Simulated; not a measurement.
# InF (model cell, started as CsCl type), mode at q = (0, 0.25, 0.25) of 107.1i cm⁻¹, pattern of space group no. 51: energy from the parent against largest atomic shift, fitted and tested on a withheld row

System: InF (model cell, started as CsCl type), mode at q = (0, 0.25, 0.25) of 107.1i cm⁻¹, pattern of space group no. 51, 4 In and 4 F in the cell. Cell as run: a = 3.271, b = 4.626, c = 9.253 Å, angles 90.0, 90.0, 90.0°, 8 atoms. From the study “What InF (model cell, started as CsCl type) distorts into”.

Method: DFT PBEsol, scalar-relativistic, plane waves, PAW. Settings shared by all rows: cutoff 420 eV, Methfessel-Paxton occupations, smearing width 0.2 eV. Each path keeps the symmetry of its pattern, so a lower phase may lie along a pattern not tried. A phonon run warned that its eigensolver left some bands unconverged in a pass. The starting cell was built on a prototype and not taken from a measurement, so the phase need not exist.

The table, with one value held back:

| largest atomic shift (Å) | energy from the parent (meV/atom) |
| --- | --- |
| 0 | 0.00 |
| 0.04 | -0.17 |
| 0.08 | -0.66 |
| 0.14 | -1.94 |
| 0.22 | -4.45 |
| 0.32 | ? |
| 0.45 | -10.85 |
| 0.6 | -5.41 |

**Question.** What energy from the parent should the row at largest atomic shift = 0.32 Å hold? Fit a suitable law to the other rows.

**Law.** Measured from the parent, where it is zero, the energy is expanded in even powers of the amplitude, as for a mode whose two signs are alike. In symbols, E = c2 u² + c4 u⁴ + c6 u⁶, with energy from the parent in meV/atom.

**Fit.** Least squares on 6 rows gives c2 = -104.095, c4 = 252.084 and c6 = -12.9868.

| largest atomic shift (Å) | computed | fit | computed − fit |
| --- | --- | --- | --- |
| 0.04 | -0.17 | -0.166 | -0.004 |
| 0.08 | -0.66 | -0.656 | -0.004 |
| 0.14 | -1.94 | -1.944 | 0.004 |
| 0.22 | -4.45 | -4.449 | -0.001 |
| 0.45 | -10.85 | -10.850 | 0.000 |
| 0.6 | -5.41 | -5.410 | 0.000 |

The quadratic term is negative, so the parent is unstable along this mode; the fit's minimum lies at u = 0.458 Å, 10.9 meV/atom down.

**Prediction.** At largest atomic shift = 0.32 Å the law predicts -8.030 meV/atom. The computed value is -8.04 meV/atom, 0.010 below the prediction (0.1 % of it). The row lies between fitted rows, so this is an interpolation. The miss is 3.6 times the rms residual of the fit, 0.003.

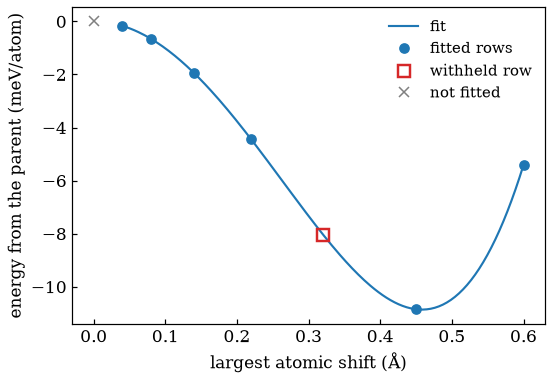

The rows, the fitted law and the withheld row.

Measured cost of this study's runs, whether or not they are used above (PBEsol, InF, cutoff 420 eV), all on 4 threads of Arm Neoverse V2, shared host:

| run | atoms | k-mesh | q-mesh | runs | wall time |
| --- | --- | --- | --- | --- | --- |
| SCF | 2 | 6×6×6 | – | 1 | 0.33 s |
| cell relaxation | 2 | 12×12×12 | – | 6 | 1.5 to 54 s each |
| DFPT phonons | 2 | 12×12×12 | – | 1 | 6.1 s |
| DFPT phonons | 2 | 12×12×12 | 4×4×4 | 1 | 2.9 min |
| SCF | 2 | 12×12×12 | – | 24 | 0.6 to 4.1 s each |
| cell relaxation | 2 | 10×10×12 | – | 1 | 3.7 s |
| DFPT phonons | 2 | 10×10×12 | – | 1 | 11 s |
| cell relaxation | 2 | 9×9×9 | – | 1 | 5 s |
| DFPT phonons and Raman tensors | 2 | 9×9×9 | – | 1 | 2.1 min |
| cell relaxation | 2 | 10×12×12 | – | 1 | 9.6 s |
| DFPT phonons | 2 | 10×12×12 | – | 1 | 19 s |
| SCF | 8 | 12×8×4 | – | 9 | 6.7 to 9.5 s each |

[Hosts, paths, dates, database ids (printed as entryN), source tags and the programs' standing remarks are cut or masked in the printed files.]
